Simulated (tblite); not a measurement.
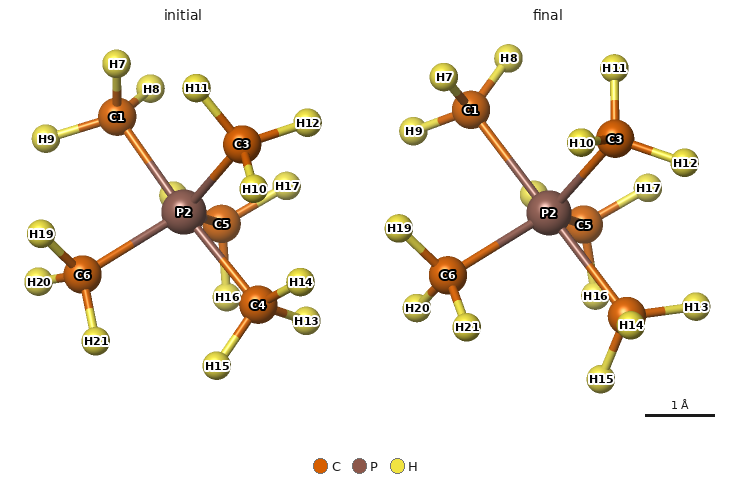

The structure of C5H15P before (left) and after (right) a relaxation, at one scale.

The picture is a ball-and-stick view, seen from a free direction.

Level of theory: tblite 0.8.0, GFN2-xTB geometry optimisation, gas phase. 

What changed between the two?

Answer. The energy falls by 39.8 kcal/mol in 137 geometry steps. The largest move after the best rigid fit is that of an H atom, 1.12 Å. Largest moves by element: H 1.12 Å, C 0.21 Å, P 0.01 Å. Near-neighbour distances that change, for instance: C–P 1.799 → 1.955 Å, C–P 1.822 → 1.954 Å, C–P 1.789 → 1.857 Å, C–P 1.826 → 1.857 Å. Bond angles that change, for instance: H–C–H 105.1° → 110.5°, H–C–H 113.6° → 108.5°, C–P–C 85.8° → 90.1°. Among other motions, groups turn about C–P by about 55°, C–P by about 20°.

Cost: the GFN2-xTB geometry optimisation behind this (21 atoms in its input) needed 1.1 s of wall time on one thread of Arm Neoverse V1, with a peak memory of 0.18 GiB. The host was shared with other jobs.
